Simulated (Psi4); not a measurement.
# UMP2/pcSseg-1 (ddPCM toluene) run of CaCl (calcium monochloride)

What is the vertical electron affinity of CaCl (calcium monochloride) at UMP2/pcSseg-1 (ddPCM toluene)? 

Program for the calculation: Psi4 1.11.

4 further runs of the same task are left out: 1 that didn't finish, 3 set aside as unsound or not needed.

### Step 1. The system as given

The species is CaCl (2 atoms), meant as a doublet with charge 0. SMILES: `[Cl][Ca]`. The shape comes from GFN2-xTB, which is rough for such elements, and wasn't checked as a minimum.

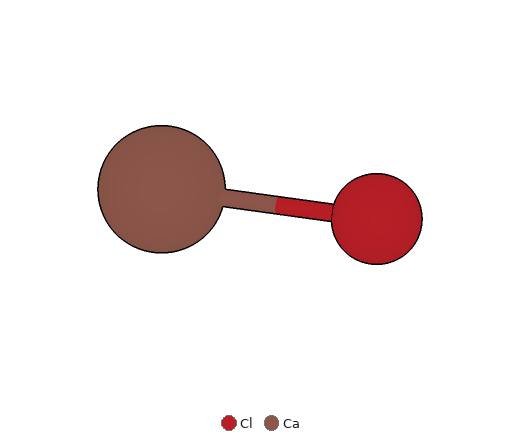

Viewed from a chosen angle; chlorine red, calcium brown.

### Step 2. The energy at UMP2/pcSseg-1 (ddPCM toluene)

File job.py:

```python
import psi4

psi4.set_memory('1600 MB')
psi4.set_num_threads(1)
psi4.set_output_file('psi4.out', False)

mol = psi4.geometry("""
0 2
Cl     0.000000     0.000000     0.000000
Ca     0.000000     0.000000     2.364380
units angstrom
symmetry c1
""")

options = {'reference': 'uhf', 'scf_type': 'pk', 'mp2_type': 'conv', 'ddx': True, 'ddx_model': 'pcm', 'ddx_solvent': 'toluene', 'ddx_radii_set': 'uff'}
psi4.set_options(options)

e = psi4.energy("mp2/pcSseg-1", molecule=mol)
print(f'mp2/pcSseg-1 energy: {e:.10f} Eh')
for k, v in sorted(psi4.core.scalar_variables().items()):
    print(f'{k:45s} {v:18.10f}')
```

Launch:

```console
$ python job.py
```

psi4.out, cut to the lines that bear on the results:

```text
[...]
  Running in c1 symmetry.
[...]
  Nuclear repulsion =   76.096165433559747
[...]
  Multiplicity = 2
[...]
  Nalpha       = 19
  Nbeta        = 18
[...]
    Number of basis functions: 62
[...]
   @UHF iter   1: -1136.17854307600328   -6.53400e-01   5.42514e-03 DIIS/ADIIS
[...]
   @UHF iter  18: -1136.24120408981958   -2.34195e-11   7.21000e-09 DIIS
[...]
   @S^2 Observed:                7.503071019E-01
[...]
    Orbital Energies [Eh]
    ---------------------
    Alpha Occupied:
       1A   -149.335514     2A   -104.767857     3A    -16.779495
       4A    -13.608304     5A    -13.607484     6A    -13.607484
       7A    -10.480928     8A     -7.961007     9A     -7.959582
      10A     -7.959582    11A     -2.210328    12A     -1.326951
      13A     -1.315400    14A     -1.315400    15A     -1.003020
      16A     -0.443522    17A     -0.420754    18A     -0.420754
      19A     -0.181524
    Alpha Virtual:
      20A      0.097375    21A      0.097375    22A      0.111721
      23A      0.172323    24A      0.177617    25A      0.178612
[...]
  @UHF Final Energy: -1136.24120408981958
   => Energetics <=
    Nuclear Repulsion Energy =             76.0961654335597473
    One-Electron Energy =               -1714.7598380106835521
    Two-Electron Energy =                 502.4426864627000100
    DD Solvation Energy =                 -0.0202179753956930
    Total Energy =                      -1136.2412040898195755
  UHF NO Occupations:
  HONO-2 :   17  A 1.9999710
[...]
 Multipole Moments:
 ------------------------------------------------------------------------------------
     Multipole            Electronic (a.u.)      Nuclear  (a.u.)        Total (a.u.)
 ------------------------------------------------------------------------------------
 L = 1.  Multiply by 2.5417464519 to convert [e a0] to [Debye]
 Dipole X            :         -0.0000025            0.0000000           -0.0000025
 Dipole Y            :          0.0000003            0.0000000            0.0000003
 Dipole Z            :          0.4126091            1.1933407            1.6059497
 Magnitude           :                                                    1.6059497
[...]
	SCS-MP2 Total Energy (a.u.)        : -1136.71567582734065
	SOS-MP2 Total Energy (a.u.)        : -1136.70281496595203
	SCSN-MP2 Total Energy (a.u.)       : -1136.49659447071986
[...]
	SOS-PI-MP2 Total Energy (a.u.)     : -1136.73832349488521
[...]
	MP2 Total Energy (a.u.)            : -1136.74139755011834
[...]
```

On the terminal:

```text
mp2/pcSseg-1 energy: -1136.7413975501 Eh
CURRENT CORRELATION ENERGY                         -0.5001934603
CURRENT ENERGY                                  -1136.7413975501
CURRENT REFERENCE ENERGY                        -1136.2412040898
DD SOLVATION ENERGY                                -0.0202179754
HF KINETIC ENERGY                                1135.6360009155
HF POTENTIAL ENERGY                             -2271.8772050053
HF TOTAL ENERGY                                 -1136.2209861144
MP2 CORRELATION ENERGY                             -0.5001934603
MP2 DOUBLES ENERGY                                 -0.5001934603
MP2 OPPOSITE-SPIN CORRELATION ENERGY               -0.3550852893
MP2 SAME-SPIN CORRELATION ENERGY                   -0.1451081710
MP2 SINGLES ENERGY                                  0.0000000000
MP2 TOTAL ENERGY                                -1136.7413975501
NUCLEAR REPULSION ENERGY                           76.0961654336
ONE-ELECTRON ENERGY                             -1714.7598380107
PCM POLARIZATION ENERGY                             0.0000000000
PE ENERGY                                           0.0000000000
SCF ITERATION ENERGY                            -1136.2412040898
SCF ITERATIONS                                     18.0000000000
SCF TOTAL ENERGY                                -1136.2412040898
SCS(N)-MP2 CORRELATION ENERGY                      -0.2553903809
SCS(N)-MP2 TOTAL ENERGY                         -1136.4965944707
SCS-MP2 CORRELATION ENERGY                         -0.4744717375
SCS-MP2 TOTAL ENERGY                            -1136.7156758273
SCS-MP2-VDW CORRELATION ENERGY                     -0.5270632558
SCS-MP2-VDW TOTAL ENERGY                        -1136.7682673456
SOS-MP2 CORRELATION ENERGY                         -0.4616108761
SOS-MP2 TOTAL ENERGY                            -1136.7028149660
SOS-PI-MP2 CORRELATION ENERGY                      -0.4971194051
SOS-PI-MP2 TOTAL ENERGY                         -1136.7383234949
TWO-ELECTRON ENERGY                               502.4426864627
```

Run time: 3.6 s. Hardware: 1 thread of Intel Xeon 6975P-C (Granite Rapids), shared host; peak memory 0.27 GiB.

### Step 3. The singlet anion, same level

File cacl.json:

```json
{
  "schema_name": "qcschema_input",
  "schema_version": 1,
  "molecule": {
    "schema_name": "qcschema_molecule",
    "schema_version": 2,
    "symbols": ["Cl", "Ca"],
    "geometry": [0.0, 0.0, 0.0, 0.0, 0.0, 4.46803065],
    "molecular_charge": -1,
    "molecular_multiplicity": 1,
    "fix_symmetry": "c1"
  },
  "driver": "energy",
  "model": {
    "method": "mp2",
    "basis": "pcSseg-1"
  },
  "keywords": {
    "reference": "uhf",
    "scf_type": "pk",
    "mp2_type": "conv",
    "ddx": true,
    "ddx_model": "pcm",
    "ddx_solvent": "toluene",
    "ddx_radii_set": "uff"
  }
}
```

Launch:

```console
$ psi4 --qcschema cacl.json -n 1 --memory 1600MB
```

stdout, cut to the lines that bear on the results:

```text
[...]
  Running in c1 symmetry.
[...]
  Nuclear repulsion =   76.096165544432864
[...]
  Multiplicity = 1
[...]
  Nalpha       = 19
  Nbeta        = 19
[...]
    Number of basis functions: 62
[...]
   @UHF iter   1: -1136.20539513482618   -6.79900e-01   5.43265e-03 DIIS/ADIIS
[...]
   @UHF iter  15: -1136.26188410634563    4.32010e-12   5.72119e-09 DIIS
[...]
   @S^2 Observed:               -2.842170943E-14
[...]
  @UHF Final Energy: -1136.26188410634563
   => Energetics <=
    Nuclear Repulsion Energy =             76.0961655444328642
    One-Electron Energy =               -1721.7916817983223154
    Two-Electron Energy =                 509.4740511967990528
    DD Solvation Energy =                 -0.0404190492552606
    Total Energy =                      -1136.2618841063456330
  UHF NO Occupations:
  HONO-2 :   17  A 2.0000000
[...]
 Multipole Moments:
 ------------------------------------------------------------------------------------
     Multipole            Electronic (a.u.)      Nuclear  (a.u.)        Total (a.u.)
 ------------------------------------------------------------------------------------
 L = 1.  Multiply by 2.5417464519 to convert [e a0] to [Debye]
 Dipole X            :         -0.0000026            0.0000000           -0.0000026
 Dipole Y            :          0.0000014            0.0000000            0.0000014
 Dipole Z            :         -2.9100536            1.1933406           -1.7167129
 Magnitude           :                                                    1.7167129
[...]
	SCS-MP2 Total Energy (a.u.)        : -1136.76208353732000
	SOS-MP2 Total Energy (a.u.)        : -1136.71228958834627
	SCSN-MP2 Total Energy (a.u.)       : -1136.52479615692732
[...]
	SOS-PI-MP2 Total Energy (a.u.)     : -1136.78735716867959
[...]
	MP2 Total Energy (a.u.)            : -1136.78660385493436
[...]
```

The result, in JSON:

```text
{
 "driver": "energy",
 "model": {
  "method": "mp2",
  "basis": "pcSseg-1"
 },
 "success": true,
 "return_result": -1136.7866038549344,
 "properties": {
  "calcinfo_nbasis": 62,
  "calcinfo_nmo": 62,
  "calcinfo_nalpha": 19,
  "calcinfo_nbeta": 19,
  "calcinfo_natom": 2,
  "nuclear_repulsion_energy": 76.09616554443286,
  "return_energy": -1136.7866038549344,
  "scf_one_electron_energy": -1721.7916817983223,
  "scf_two_electron_energy": 509.47405119679905,
  "scf_dipole_moment": [-2.579817452674923e-06, 1.412907593772954e-06, -1.7167129236574743],
  "scf_total_energy": -1136.2618841063456,
  "scf_iterations": 15,
  "mp2_same_spin_correlation_energy": -0.14938184692153988,
  "mp2_opposite_spin_correlation_energy": -0.37533790166716036,
  "mp2_singles_energy": 0.0,
  "mp2_doubles_energy": -0.5247197485887003,
  "mp2_correlation_energy": -0.5247197485887227,
  "mp2_total_energy": -1136.7866038549344
 }
}
```

It took 3.3 s on 1 thread of Intel Xeon 6975P-C (Granite Rapids), shared host; peak memory 0.28 GiB.

### Step 4. Results

Level: UMP2/pcSseg-1 (ddPCM toluene).

```
                                                                quantity           value
                                              doublet CaCl: total energy  -1136.74140 Eh
doublet CaCl: HOMO energy (Hartree–Fock orbitals) (highest over α and β)        -4.94 eV
 doublet CaCl: LUMO energy (Hartree–Fock orbitals) (lowest over α and β)         1.35 eV
                                        doublet CaCl: correlation energy      -500.2 mEh
                                doublet CaCl: solvent term in the energy    -53.1 kJ/mol
                         doublet CaCl: ⟨S²⟩ of the reference determinant           0.750
                                             singlet anion: total energy  -1136.78660 Eh
                      singlet anion: HOMO energy (Hartree–Fock orbitals)        -2.69 eV
                      singlet anion: LUMO energy (Hartree–Fock orbitals)         4.43 eV
    singlet anion: HOMO–LUMO gap (to an unbound level, set by the basis)         7.12 eV
                                       singlet anion: correlation energy      -524.7 mEh
                               singlet anion: solvent term in the energy   -106.1 kJ/mol
                       vertical electron affinity (to the singlet anion)        1.230 eV
```

**Reading.** At fixed nuclei the extra electron is bound by 1.23 eV (28 kcal/mol). The basis has no diffuse functions, so the error can be as large as this value.
